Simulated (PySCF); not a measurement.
# NMR shielding calculation, with input and output: C4H9FSi

The run: NMR shielding calculation of C4H9FSi, SMILES C[C@@H]1C[SiH2][C@H]1F. Method and program: GIAO PBE0/pcSseg-1 NMR shielding, non-relativistic, gas phase (PySCF 2.14.0).

The geometry comes from this level: GFN2-xTB, coordinate held. Figures and captions count atoms from 1; the log counts them from 0 in places.

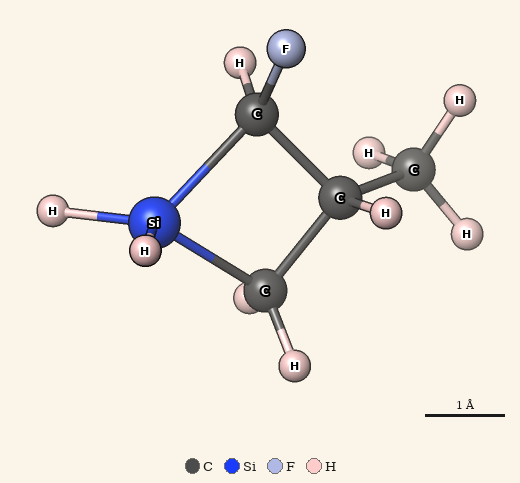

Figure 1. The structure (ball-and-stick view, seen at a tilt). Bond lengths as drawn: C–C 1.52 to 1.55 Å, C–F 1.39 Å, C–H 1.09 Å, C–Si 1.91 to 1.93 Å and H–Si 1.46 Å.

Summary:

- outcome: converged
- total energy: −546.697692 hartree
- HOMO: −7.66 eV
- LUMO: 0.22 eV
- dipole moment: 1.91 D
- isotropic shielding, C: 89.4 to 176.9 ppm
- isotropic shielding, Si: 390.6 ppm
- isotropic shielding, F: 390.3 ppm
- isotropic shielding, H: 26.9 to 31.2 ppm
- hardware: 1 CPU thread, shared host
- wall time: 13 s
- peak memory: 0.78 GiB

Input:
```
{"job": {"kind": "nmr", "xc": "PBE0", "basis": "pcSseg-1", "every": 1, "pop": false}, "charge": 0, "multiplicity": 1}
C     -1.523998    -0.958841    -0.517335
C     -0.606963     0.157833    -0.049640
C      0.533556     0.526856    -1.024852
Si     1.741879     0.807732     0.430690
C      0.258438    -0.170910     1.182118
F     -0.296581     0.263978     2.374311
H     -2.057052    -0.662230    -1.419026
H     -2.254997    -1.198999     0.252363
H     -0.947314    -1.855987    -0.737690
H     -1.200316     1.045360     0.181869
H      0.804130    -0.327462    -1.644310
H      0.295392     1.351437    -1.692429
H      1.835202     2.179863     0.915949
H      3.030323     0.121003     0.408937
H      0.411509    -1.247244     1.304183
```

The first line tells a small driver script what to run in PySCF; the rest is the geometry in Å.

Launched with:
```bash
OMP_NUM_THREADS=1 python <driver script> task.json out
```

Log:
```
coarse grid: 12640 points
cycle   1  E = -546.5957749551  dE =  5.273e-01  |g| = 5.355e-01  |ddm| = 3.332e+00
cycle   2  E = -546.5640620353  dE =  3.171e-02  |g| = 7.007e-01  |ddm| = 9.657e-01
cycle   3  E = -546.6548170525  dE = -9.076e-02  |g| = 4.684e-02  |ddm| = 5.595e-01
cycle   4  E = -546.6550477631  dE = -2.307e-04  |g| = 2.821e-02  |ddm| = 4.625e-02
cycle   5  E = -546.6552132846  dE = -1.655e-04  |g| = 5.618e-03  |ddm| = 2.759e-02
cycle   6  E = -546.6552200315  dE = -6.747e-06  |g| = 2.027e-03  |ddm| = 7.111e-03
final grid: 116712 points
cycle   7  E = -546.6976694075  dE = -2.899e-05  |g| = 9.510e-03  |ddm| = 2.638e-02
cycle   8  E = -546.6976464449  dE =  2.296e-05  |g| = 1.389e-02  |ddm| = 2.078e-02
cycle   9  E = -546.6976917247  dE = -4.528e-05  |g| = 9.571e-04  |ddm| = 1.226e-02
cycle  10  E = -546.6976918665  dE = -1.419e-07  |g| = 2.681e-04  |ddm| = 8.330e-04
cycle  11  E = -546.6976918784  dE = -1.191e-08  |g| = 4.782e-05  |ddm| = 2.442e-04
cycle  12  E = -546.6976918789  dE = -4.716e-10  |g| = 1.791e-05  |ddm| = 6.191e-05
```

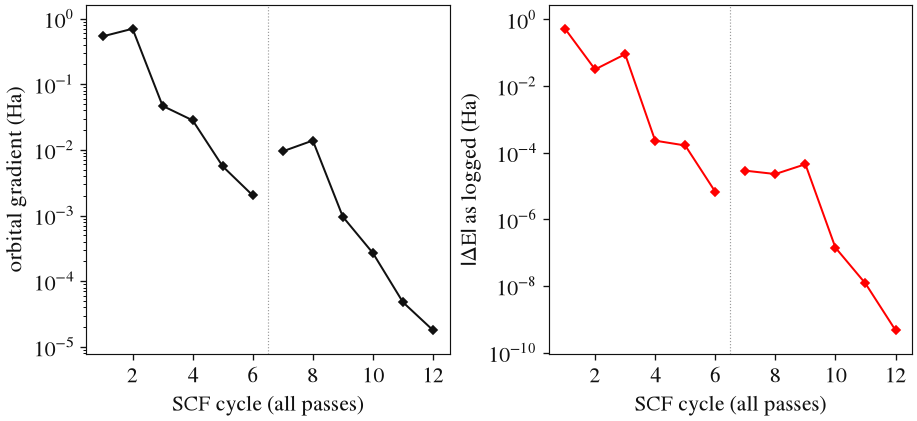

Figure 2. Convergence of the self-consistent field: orbital gradient and size of the energy change against the SCF cycle. The dotted line marks the change from a coarse to the final integration grid. The first 6 cycles use a coarse grid, the final grid takes over at cycle 7, and the field converges after 12 cycles in all.

```
converged SCF energy = -546.6976918789

GIAO shielding tensors (ppm)
atom      isotropic    diamagn.    paramagn.     s11        s22        s33       span
  0 C      160.951     245.804     -84.853    146.959    150.690    185.206     38.246
  1 C      143.734     251.724    -107.990    125.175    142.864    163.164     37.989
  2 C      176.874     252.379     -75.505    158.296    169.632    202.694     44.397
  3 Si     390.607     879.786    -489.179    362.067    383.885    425.868     63.801
  4 C       89.402     247.197    -157.795     50.448     76.143    141.615     91.167
  5 F      390.348     472.721     -82.373    321.449    387.150    462.446    140.997
  6 H       30.350      29.336       1.014     26.026     27.875     37.149     11.122
  7 H       30.006      29.347       0.659     25.618     27.743     36.655     11.037
  8 H       30.836      30.456       0.380     27.542     29.468     35.497      7.956
  9 H       28.990      32.895      -3.905     26.316     28.721     31.934      5.618
 10 H       31.246      31.777      -0.531     27.846     29.532     36.360      8.514
 11 H       30.306      30.828      -0.521     26.682     26.991     37.246     10.564
 12 H       27.080      29.013      -1.932     24.602     25.028     31.611      7.009
 13 H       27.046      28.723      -1.676     24.186     24.299     32.655      8.469
 14 H       26.939      31.126      -4.187     24.538     26.537     29.743      5.205
```

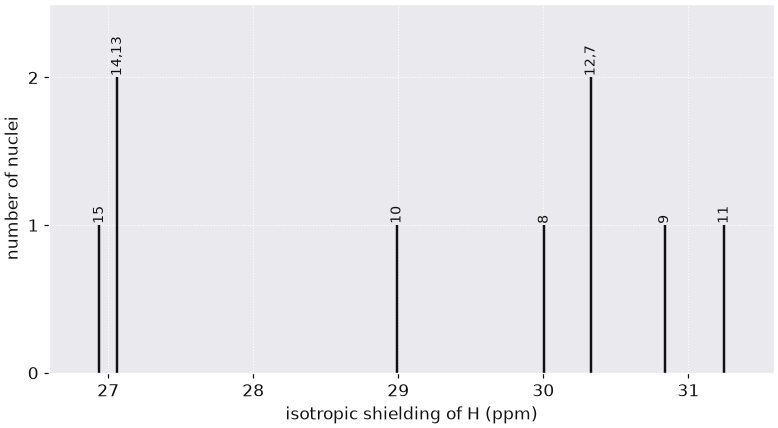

Figure 3. Isotropic shieldings of the hydrogen nuclei in this fixed geometry, labelled by atom number; shielding grows to the right, so chemical shift grows to the left. The least shielded is H15 (26.9 ppm), the most shielded H11 (31.2 ppm).

Hardware used: one thread of Arm Neoverse V2. The machine was shared with other jobs.
